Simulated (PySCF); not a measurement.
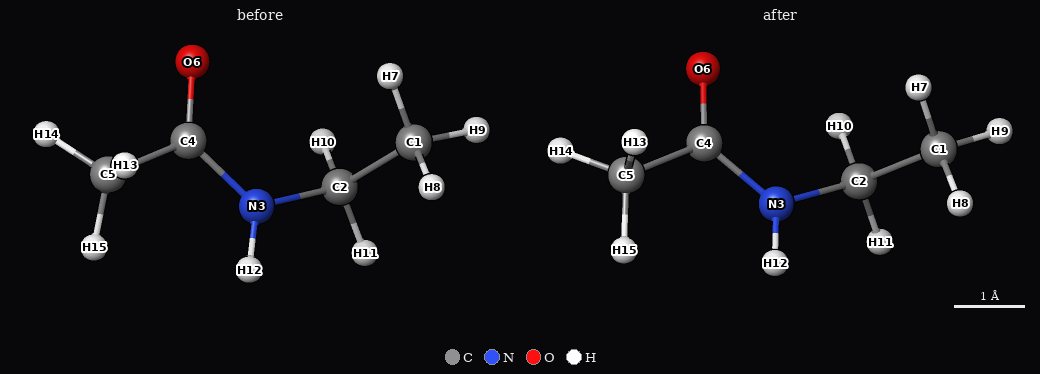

The structure of C₄H₉NO before (left) and after (right) a relaxation, at one scale.

Style: ball-and-stick. Shown at a tilt.

The start comes from MMFF94s.

Theory: PBE0-D3(BJ)/def2-SVP geometry optimisation, gas phase (PySCF 2.14.0, density-fitted response routines). 

Question: Describe what moved and what it gained.

Answer: Over 10 geometry steps the energy falls by 0.050 eV. The atom that moves furthest after the best rigid fit is H13 (0.38 Å). By element the largest moves are H 0.38 Å, O 0.26 Å, C 0.12 Å, N 0.04 Å. Some distances before and after: N3–C4 1.376 → 1.363 Å, C4–O6 1.226 → 1.215 Å, C4–C5 1.505 → 1.513 Å, C1–H8 1.095 → 1.102 Å. Bond angles that change, for instance: N3–C2–H10 109.3° → 105.9°, C4–C5–H15 110.9° → 113.5°, H13–C5–H14 109.5° → 107.5°.

Run time: the PBE0-D3(BJ)/def2-SVP geometry optimisation behind this (15 atoms in its input) took 84 s (wall time) on one thread of Intel Xeon Platinum 8259CL, with a peak memory of 0.49 GiB. The host was shared with other jobs.
